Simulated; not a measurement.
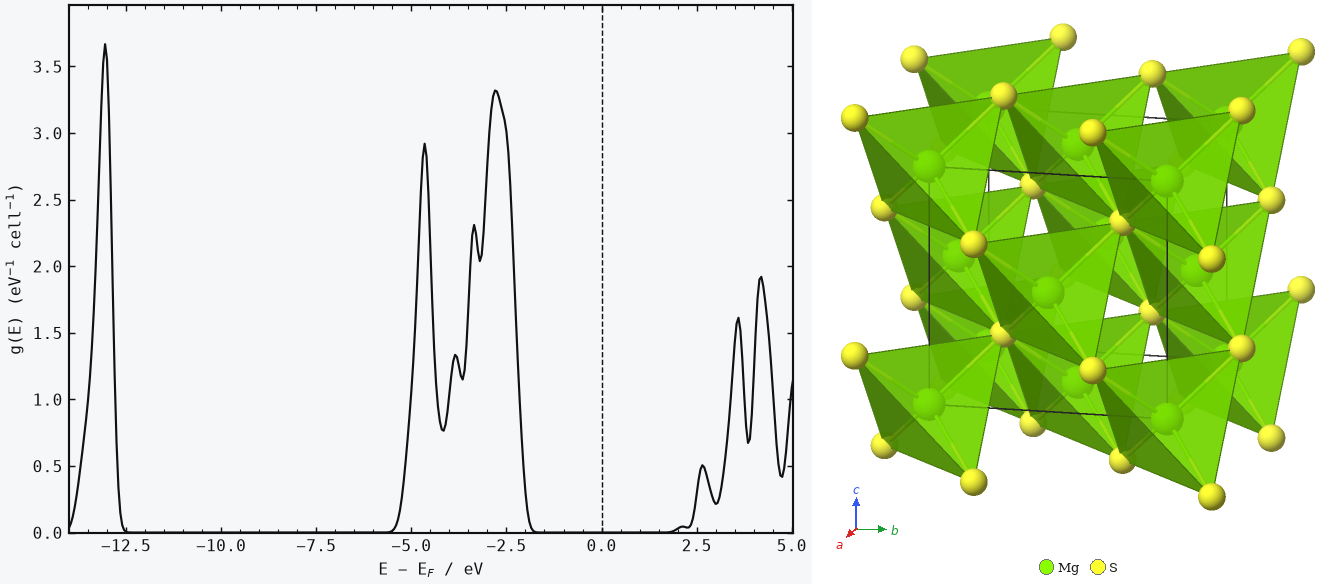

Density of states, beside the structure. Energies are counted from the Fermi level. The curve is built from the levels of the k mesh with Gaussians 0.3 eV wide, which also blur the band edges.

System: MgS, space group F-43m (No. 216), 2 atoms in the cell, zincblende type.

```cif
data_structure
_symmetry_space_group_name_H-M 'P 1'
_symmetry_Int_Tables_number 1
_cell_length_a 3.9940
_cell_length_b 3.9940
_cell_length_c 3.9940
_cell_angle_alpha 60.000
_cell_angle_beta 60.000
_cell_angle_gamma 60.000
_cell_volume 45.05
loop_
_atom_site_label
_atom_site_type_symbol
_atom_site_fract_x
_atom_site_fract_y
_atom_site_fract_z
_atom_site_occupancy
Mg1 Mg 0.00000 0.00000 0.00000 1
S1 S 0.25000 0.25000 0.25000 1
```

Method: DFT, r2SCAN+rVV10, plane waves, PAW, no spin polarisation, 8×8×8 k mesh, 500 eV cutoff.

> Metal or insulator, going by the density of states?

There is a gap; over the k points computed it is 4.11 eV (direct among those points).

> How wide is the upper valence band?

The upper group of valence states starts about 3.2 eV under the valence-band top (which lies at −2.1 eV on this axis), with a gap beneath it; it holds about 6 electrons a cell.

Timing: the r2SCAN+rVV10 single point behind this (2 atoms in its input) took 4.7 s on 2 threads of Intel Xeon 6975P-C (Granite Rapids), with a peak memory of 0.56 GiB. Command: `dft run input.yaml --threads 2 --pin off --max-ram 2211MiB --backend cpu --events-out ev --progress --plain --runs-dir out`. The host was shared, and the program was a development build.
